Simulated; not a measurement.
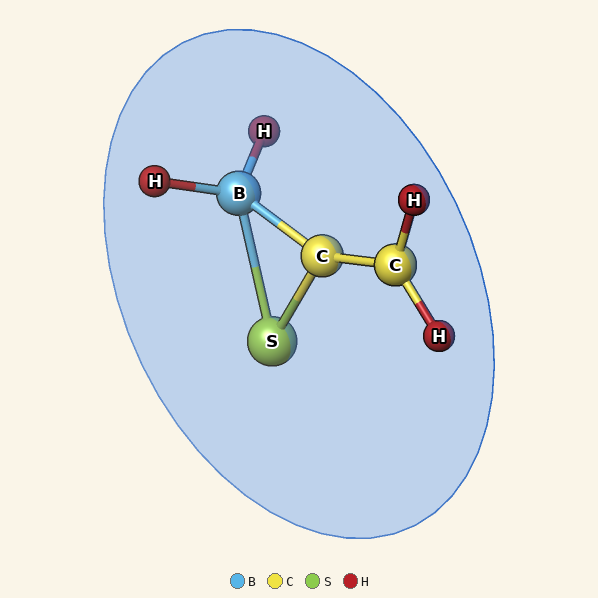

All proper rotation axes (lines) and mirror planes (discs) of the structure are drawn in. Depth is shown by fading: the farther an atom, the more it takes the colour of the background. Charge −1, singlet. Computed geometry: PBE0-D4/def2-TZVPD optimisation. No frequency run is at hand to confirm it as a minimum.

Question: Name the symmetry elements and the point group.

Answer: It has 1 mirror plane. Point group Cs. The group has 2 operations. The geometry is achiral, and symmetry allows a dipole moment.

Timing: the PBE0-D4/def2-TZVPD run behind this (8 atoms in its input) needed 31 s of wall time on 2 threads of Arm Neoverse V2. The host was shared, so the time is rough. The program was a development build.
